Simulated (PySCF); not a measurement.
## Run report: C$_{4}$Cl$_{2}$O$_{4}$Ru, geometry relaxation

System: C$_{4}$Cl$_{2}$O$_{4}$Ru (trans-RuCl2(CO)4), SMILES [O+]#[C-]->[Ru]([Cl])([Cl])(<-[C-]#[O+])(<-[C-]#[O+])<-[C-]#[O+].
Method: PBE0-D3(BJ)/def2-SVP geometry optimisation, gas phase (PySCF 2.14.0).

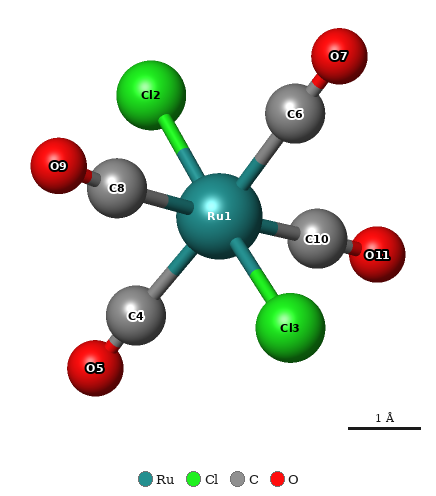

Fig. 1: The starting structure (ball-and-stick view, seen at a tilt; atoms are numbered from 1 in the order of the input). Sticks mark near contacts. Bond lengths as drawn: Cl–Ru 2.42 to 2.48 Å, C–O 1.02 to 1.13 Å and C–Ru 1.83 to 1.99 Å.

## The input
```
{"job": {"xc": "PBE0", "basis": "def2-SVP", "d3": "d3bj", "grid": 1, "maxiter": 30, "shake": 0.03, "kind": "geom"}, "charge": 0, "multiplicity": 1}
Ru     0.061970    -0.078860     0.006620
Cl     0.008070    -0.008790     2.421570
Cl    -0.084710    -0.018650    -2.464900
C      1.999710     0.004520    -0.020880
O      3.019080    -0.018640    -0.028220
C     -1.910030     0.019110     0.017470
O     -2.996720     0.009150     0.056690
C      0.047600     1.913190    -0.032830
O     -0.006360     3.040540     0.030740
C     -0.009990    -1.909050     0.025550
O     -0.030550    -3.038010     0.019080
```

The first line tells a small driver script what to run in PySCF; the rest is the geometry in Å.

Launched with:
```bash
OMP_NUM_THREADS=1 python <driver script> task.json out
```

## Output
```
step   0  E = -1467.30432694  max force = 0.410942
step   1  E = -1467.34976573  max force = 0.110668
step   2  E = -1467.35361940  max force = 0.020236
step   3  E = -1467.35554964  max force = 0.015332
step   4  E = -1467.35590845  max force = 0.003622
step   5  E = -1467.35600063  max force = 0.002535
step   6  E = -1467.35605492  max force = 0.002271
step   7  E = -1467.35606823  max force = 0.001162
step   8  E = -1467.35607542  max force = 0.000337
optimisation converged
```

## Trajectory as extended XYZ (Å, eV, eV/Å), 9 frames, from step=0 to step=8
```
11
Properties=species:S:1:pos:R:3:forces:R:3 step=0 energy=-39927.38445
Ru    0.0620   -0.0789    0.0066   -1.2384   3.2076  -0.8815
Cl    0.0081   -0.0088    2.4216    0.0997   0.0150  -0.2115
Cl   -0.0847   -0.0186   -2.4649    0.1478  -0.0494   0.7252
C     1.9997    0.0045   -0.0209  -20.3903  -0.5434   0.2273
O     3.0191   -0.0186   -0.0282   21.1315  -0.1319  -0.1853
C    -1.9100    0.0191    0.0175    6.1194  -0.7085  -0.0175
O    -2.9967    0.0092    0.0567   -6.2150   0.2055   0.1260
C     0.0476    1.9132   -0.0328    0.0477   0.4875   0.3986
O    -0.0064    3.0405    0.0307    0.0304  -0.1771  -0.2067
C    -0.0100   -1.9090    0.0255    0.4289  -1.3292   0.0024
O    -0.0306   -3.0380    0.0191   -0.1616  -0.9761   0.0232
11
Properties=species:S:1:pos:R:3:forces:R:3 step=1 energy=-39928.62090
Ru    0.0451   -0.0346   -0.0018   -0.3716   0.9832  -0.4200
Cl    0.0244    0.0791    2.4001    0.0543  -0.0221  -0.0310
Cl   -0.0941   -0.0079   -2.4303    0.1055  -0.0164   0.3132
C     2.0127   -0.1025   -0.0213   -5.6908   0.4068   0.0258
O     3.1033   -0.1681   -0.0286    5.5100  -0.2979  -0.0365
C    -1.9311    0.0436    0.0122    1.5011  -0.4722   0.1003
O    -3.0505    0.0584    0.0406   -1.2607   0.1290  -0.0310
C    -0.0251    1.9704   -0.0043    0.2670  -0.1985   0.1611
O    -0.1071    3.0952    0.0517    0.0089  -0.0831  -0.0992
C     0.0556   -1.9418    0.0098   -0.1296  -0.7077   0.0006
O     0.0647   -3.0773    0.0026    0.0058   0.2788   0.0165
11
Properties=species:S:1:pos:R:3:forces:R:3 step=2 energy=-39928.72577
Ru    0.0178   -0.0400   -0.0010    0.0523   0.8605  -0.2327
Cl    0.0039    0.0555    2.4003    0.0382  -0.0272   0.0054
Cl   -0.1015   -0.0075   -2.4139    0.0673  -0.0287   0.1303
C     1.9772    0.0389   -0.0270   -1.0406  -0.6441   0.0157
O     3.1000    0.0614   -0.0382    0.9760   0.1597  -0.0144
C    -1.9486   -0.0677    0.0163   -0.0293   0.1180   0.0881
O    -3.0789   -0.0955    0.0369    0.1510   0.0112  -0.0414
C     0.1195    1.9504   -0.0040   -0.5833  -0.2274   0.1221
O     0.1352    3.0779    0.0364    0.1557   0.0445  -0.0707
C    -0.0463   -1.9627    0.0139    0.2401  -0.4813  -0.0219
O    -0.0803   -3.0961    0.0111   -0.0273   0.2148   0.0195
11
Properties=species:S:1:pos:R:3:forces:R:3 step=3 energy=-39928.77829
Ru    0.0246   -0.0121    0.0003   -0.0708   0.1007   0.0242
Cl    0.0171    0.0555    2.4031    0.0354  -0.0160   0.0223
Cl   -0.0660    0.0232   -2.3936    0.0331  -0.0234  -0.1227
C     1.9718   -0.0643   -0.0352    0.7884   0.1565   0.0252
O     3.1073   -0.0983   -0.0524   -0.6555  -0.0161  -0.0055
C    -1.9266   -0.0042    0.0213   -0.6106   0.0323   0.0468
O    -3.0600   -0.0017    0.0332    0.4282  -0.0162  -0.0176
C     0.0113    1.9580   -0.0014    0.0684  -0.1268   0.0738
O    -0.0164    3.0857    0.0219    0.0113   0.1378  -0.0399
C     0.0184   -1.9480    0.0161   -0.0276  -0.2318  -0.0252
O     0.0165   -3.0793    0.0177   -0.0003   0.0029   0.0186
11
Properties=species:S:1:pos:R:3:forces:R:3 step=4 energy=-39928.78805
Ru    0.0205   -0.0157   -0.0008   -0.0587   0.1862  -0.0097
Cl    0.0316    0.0494    2.4036    0.0213  -0.0224  -0.0025
Cl   -0.0706    0.0134   -2.4051    0.0356  -0.0232   0.0160
C     1.9755   -0.0411   -0.0303    0.1197   0.0171  -0.0134
O     3.1070   -0.0631   -0.0461   -0.1478   0.0048   0.0036
C    -1.9411   -0.0089    0.0204   -0.0830   0.0028   0.0257
O    -3.0717   -0.0109    0.0308    0.1040   0.0022  -0.0095
C     0.0261    1.9563    0.0016   -0.0197  -0.1242   0.0296
O     0.0133    3.0851    0.0217    0.0248   0.0425  -0.0239
C     0.0072   -1.9592    0.0153    0.0050  -0.1331  -0.0319
O     0.0002   -3.0907    0.0196   -0.0012   0.0474   0.0161
11
Properties=species:S:1:pos:R:3:forces:R:3 step=5 energy=-39928.79056
Ru    0.0165   -0.0140    0.0012   -0.0457   0.1304  -0.0113
Cl    0.0353    0.0317    2.4058    0.0160  -0.0174  -0.0016
Cl   -0.0608    0.0139   -2.4028    0.0226  -0.0238   0.0042
C     1.9710   -0.0294   -0.0328   -0.0029  -0.0242   0.0041
O     3.1013   -0.0449   -0.0511   -0.0068   0.0108  -0.0033
C    -1.9453   -0.0074    0.0235    0.0713  -0.0050   0.0152
O    -3.0748   -0.0097    0.0320   -0.0467   0.0067  -0.0030
C     0.0294    1.9517    0.0007   -0.0344  -0.0592   0.0262
O     0.0278    3.0812    0.0123    0.0189   0.0163  -0.0171
C     0.0028   -1.9638    0.0169    0.0071  -0.0753  -0.0228
O    -0.0051   -3.0948    0.0253    0.0007   0.0409   0.0095
11
Properties=species:S:1:pos:R:3:forces:R:3 step=6 energy=-39928.79204
Ru    0.0113   -0.0100    0.0023   -0.0372   0.0156   0.0080
Cl    0.0477    0.0128    2.4070    0.0045  -0.0121  -0.0008
Cl   -0.0500    0.0081   -2.4028    0.0088  -0.0175   0.0109
C     1.9656   -0.0218   -0.0338   -0.0091  -0.0181  -0.0030
O     3.0957   -0.0320   -0.0549    0.0200   0.0065  -0.0005
C    -1.9495   -0.0020    0.0266    0.1168  -0.0071  -0.0025
O    -3.0788   -0.0016    0.0333   -0.0959   0.0062   0.0052
C     0.0259    1.9477    0.0022   -0.0094   0.0180  -0.0081
O     0.0357    3.0778    0.0037    0.0008  -0.0045   0.0026
C     0.0005   -1.9671    0.0171   -0.0013   0.0108  -0.0130
O    -0.0061   -3.0974    0.0303    0.0021   0.0021   0.0013
11
Properties=species:S:1:pos:R:3:forces:R:3 step=7 energy=-39928.79240
Ru    0.0097   -0.0085    0.0031   -0.0274  -0.0102   0.0059
Cl    0.0498    0.0026    2.4079    0.0033  -0.0057  -0.0012
Cl   -0.0436    0.0033   -2.4011    0.0028  -0.0123  -0.0030
C     1.9648   -0.0206   -0.0358    0.0044  -0.0056   0.0068
O     3.0949   -0.0291   -0.0587    0.0066   0.0025  -0.0030
C    -1.9497    0.0007    0.0290    0.0598  -0.0041  -0.0029
O    -3.0795    0.0035    0.0366   -0.0483   0.0037   0.0055
C     0.0233    1.9484    0.0015    0.0050   0.0194  -0.0052
O     0.0349    3.0786    0.0002   -0.0054  -0.0086   0.0036
C    -0.0004   -1.9671    0.0169   -0.0018   0.0275  -0.0037
O    -0.0060   -3.0972    0.0312    0.0010  -0.0064  -0.0029
11
Properties=species:S:1:pos:R:3:forces:R:3 step=8 energy=-39928.79260
Ru    0.0084   -0.0077    0.0030   -0.0087  -0.0139   0.0061
Cl    0.0551   -0.0024    2.4074    0.0005  -0.0014   0.0019
Cl   -0.0410   -0.0066   -2.4014    0.0006  -0.0042  -0.0031
C     1.9647   -0.0199   -0.0361    0.0106   0.0042   0.0002
O     3.0948   -0.0271   -0.0598   -0.0029  -0.0009   0.0001
C    -1.9491    0.0030    0.0310   -0.0109  -0.0001  -0.0018
O    -3.0794    0.0085    0.0410    0.0086   0.0005   0.0040
C     0.0208    1.9493    0.0020    0.0108   0.0085  -0.0108
O     0.0318    3.0795    0.0004   -0.0068  -0.0030   0.0056
C    -0.0015   -1.9660    0.0149   -0.0016   0.0173   0.0034
O    -0.0065   -3.0961    0.0285   -0.0003  -0.0070  -0.0056
```

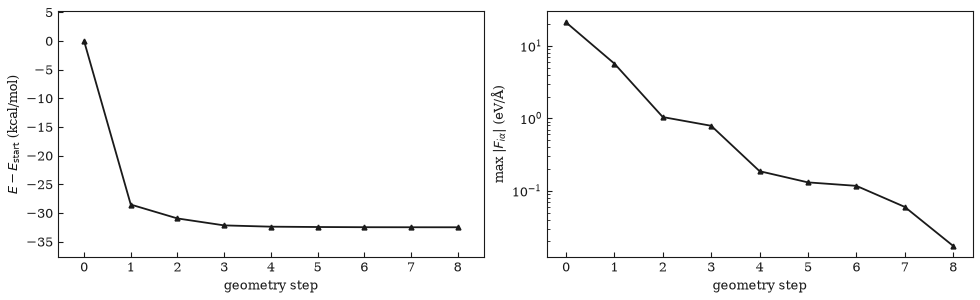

Fig. 2: Progress of the relaxation, step by step (steps are counted from 0).

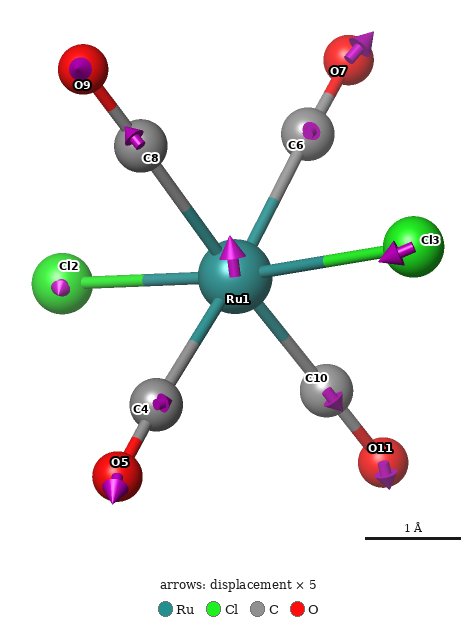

Fig. 3: The starting structure with the displacements as pink arrows, magnified 5 times (ball-and-stick view, seen at a tilt). The two geometries are laid on each other by the best rigid fit. Ru1 moves most after the best rigid fit: 0.089 Å. Largest moves by element: Ru 0.089 Å, O 0.086 Å, Cl 0.082 Å, C 0.059 Å. Distances before and after: Ru1–C10 1.832 → 1.958 Å, C4–O5 1.020 → 1.130 Å, Ru1–Cl3 2.477 → 2.405 Å, C6–O7 1.087 → 1.130 Å. Among the angles that change: Cl2–Ru1–Cl3 174.4° → 179.8°, C4–Ru1–C6 174.7° → 179.7°, C4–Ru1–C10 94.7° → 89.9°. After 8 geometry steps the energy has fallen by 32.5 kcal/mol. The largest force component goes from 21 to 0.017 eV/Å. (Atoms are counted from 1 in the order of the input.)

## Key numbers

```csv
quantity,value
outcome,converged
total energy,−1467.356075 hartree
dipole moment,0.01 D
point group,D4h
hardware,"1 CPU thread, shared host"
wall time,3.5 min
peak memory,0.81 GiB
```

## Remarks

The run takes a singlet; with an open-shell metal another spin state may lie lower.

Hardware: one thread of Arm Neoverse V2. The machine was shared with other jobs.
